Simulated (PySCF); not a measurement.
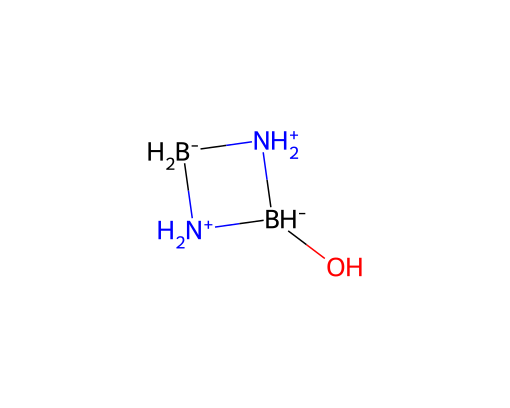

The picture comes from a calculation with PySCF.

Skeletal drawing of a molecule.

Give its SMILES.

O[BH-]1[NH2+][BH2-][NH2+]1

What is the molecular formula?

B2H8N2O.

Time and hardware: the PBE0-D3(BJ)/def2-SVP geometry optimisation behind this took 24 s of wall time on one thread of Arm Neoverse V2. Shared host.
